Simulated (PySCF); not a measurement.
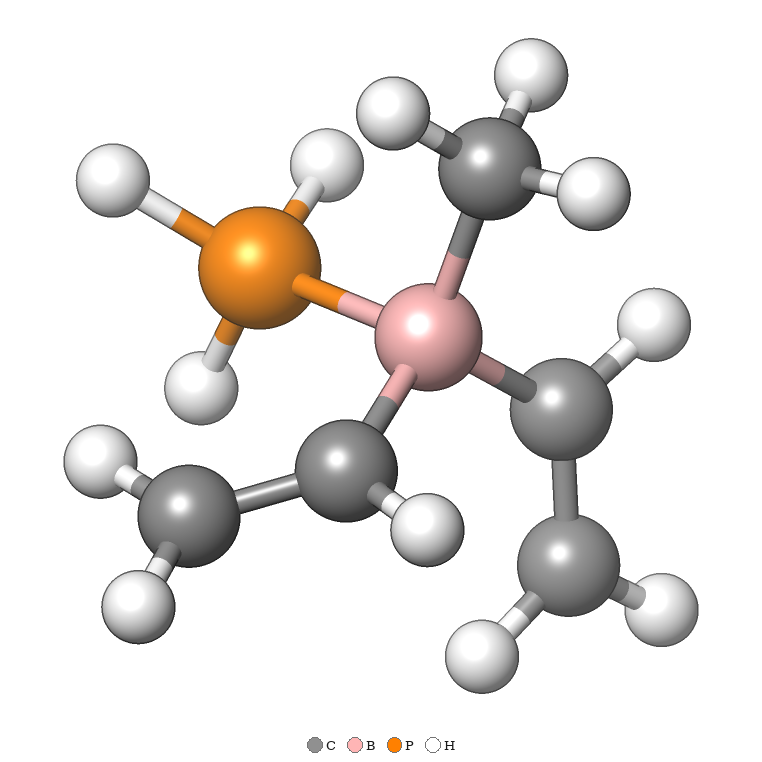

A ball-and-stick model of a molecule.

Computed geometry: GFN2-xTB optimisation. No frequency run is at hand to confirm it as a minimum.

Description:

It has 19 atoms: 5 carbon, 12 hydrogen, 1 boron and 1 phosphorus (C₅H₁₂BP). As SMILES it reads `C=C[B-](C)([PH3+])C=C`. It has no ring. Among its groups: alkene. This geometry has C1 symmetry. Coordination, clear cases only: 4 C trigonal planar; 1 B tetrahedral; 1 C tetrahedral.

Cost: the TDDFT B3LYP/def2-SVPD run behind this (19 atoms in its input) needed 98 s (wall time) on one thread of Arm Neoverse N1, with a peak memory of 1 GiB. The host was shared with other jobs, which can slow a run.
